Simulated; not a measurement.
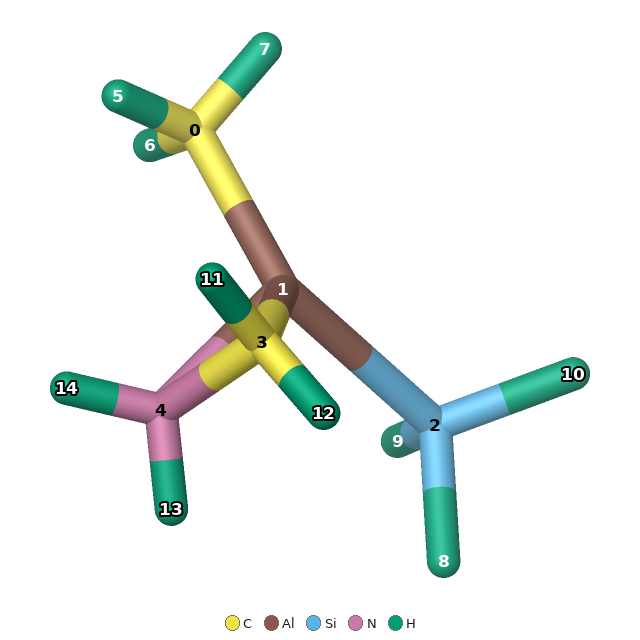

The picture shows the input geometry. Atoms are numbered from 0, in the order of the input.

Input file:

```yaml
crystal:
  periodic: [false, false, false]
  atoms:
    - {symbol: C, position_ang: [-1.773155, 0.357686, 1.302333]}
    - {symbol: Al, position_ang: [-0.133956, -0.115781, 0.338196]}
    - {symbol: Si, position_ang: [2.102404, 0.743029, 0.866181]}
    - {symbol: C, position_ang: [-0.198079, -1.458471, -1.082967]}
    - {symbol: N, position_ang: [-0.357949, -0.056121, -1.654534]}
    - {symbol: H, position_ang: [-2.669906, 0.008104, 0.781172]}
    - {symbol: H, position_ang: [-1.867130, 1.438511, 1.442662]}
    - {symbol: H, position_ang: [-1.785909, -0.093768, 2.299611]}
    - {symbol: H, position_ang: [3.008867, 0.632219, -0.321441]}
    - {symbol: H, position_ang: [2.134129, 2.181984, 1.268999]}
    - {symbol: H, position_ang: [2.784109, -0.004991, 1.965475]}
    - {symbol: H, position_ang: [-1.091546, -2.047535, -1.277740]}
    - {symbol: H, position_ang: [0.674599, -1.949949, -1.504619]}
    - {symbol: H, position_ang: [0.392880, 0.216315, -2.273296]}
    - {symbol: H, position_ang: [-1.241260, 0.098069, -2.120632]}
basis:
  gaussian: {orbitals: def2-SVP}
hamiltonian: {xc: {name: BLYP}}
md: {timestep: 1 fs, n_steps: 50, ensemble: nvt_langevin, temperature: 1500, initial_velocities: maxwell_boltzmann, friction: 0.01, seed: 520}
```

Command:

```sh
dft run in.yaml --threads 4 --pin off --events-out ev --progress --plain --max-ram 10444MiB
```

What the program printed (its end):

```
mean field -18189.45384858 eV, -668.4500996806 hartree, gradient 2.6e-5 eV, S^2 0.000000; 1 other end points of the search recorded, 0 dependent functions left out
the calculation of the forces begins
reference -18189.45425560 eV, -668.4501146384 hartree; 28, 28 occupied and 100, 100 virtual orbitals, 1457 factors
md step    50: t =    50.00 fs  T =   984.0 K  F+E_penalty+E_count = -18189.45384858 eV  E_kin = 1.907794 eV  (31 SCF iters)
Total energy: -18189.45425560 eV, -668.4501146384 hartree
Atom 0 at    -1.763995     0.172762     0.828587 Å, force     0.752805     3.210725    -0.157132 eV/Å
Atom 1 at     0.066876    -0.274115     0.340244 Å, force     0.775113     1.197607    -1.679525 eV/Å
Atom 2 at     2.147805     0.999715     0.965682 Å, force    -1.514950    -2.480484     1.039647 eV/Å
Atom 3 at     0.399273    -1.386512    -1.281970 Å, force    -1.196908    -0.538182     0.644288 eV/Å
Atom 4 at    -0.384282    -0.065292    -1.817882 Å, force     5.984991    -0.280129    -1.545855 eV/Å
Atom 5 at    -2.543824     0.422858     0.052807 Å, force     0.166924    -1.081550     0.715377 eV/Å
Atom 6 at    -1.722069     1.136578     1.452908 Å, force     0.299079    -0.262518    -0.858361 eV/Å
Atom 7 at    -1.857082    -0.429434     1.675608 Å, force    -1.822414    -2.226008     1.513328 eV/Å
Atom 8 at     3.221838     1.277046     0.040648 Å, force     1.255190    -0.615852    -0.650580 eV/Å
Atom 9 at     2.104459     2.239464     1.531503 Å, force    -0.874547     3.464467     0.826461 eV/Å
Atom 10 at     2.318986     0.533411     2.457918 Å, force     0.840630    -0.648662    -0.807007 eV/Å
Atom 11 at    -0.027937    -2.432692    -1.387139 Å, force    -0.283853     1.005528    -0.487385 eV/Å
Atom 12 at     1.492728    -1.486164    -1.534406 Å, force    -0.762558     0.840435    -0.428960 eV/Å
Atom 13 at     0.097980     0.309231    -2.736297 Å, force    -0.747355    -0.678513     2.053940 eV/Å
Atom 14 at    -1.329156     0.022259    -2.028106 Å, force    -2.872147    -0.906865    -0.178237 eV/Å
Dipole moment:    -0.373771    -0.298988    -0.559223 e Å
```

The run converged.

Cost: the run behind this (15 atoms in its input) took 33 s (wall time) on 4 threads of AMD EPYC 9R45. The host was shared, so the time is rough. The program was a development build.
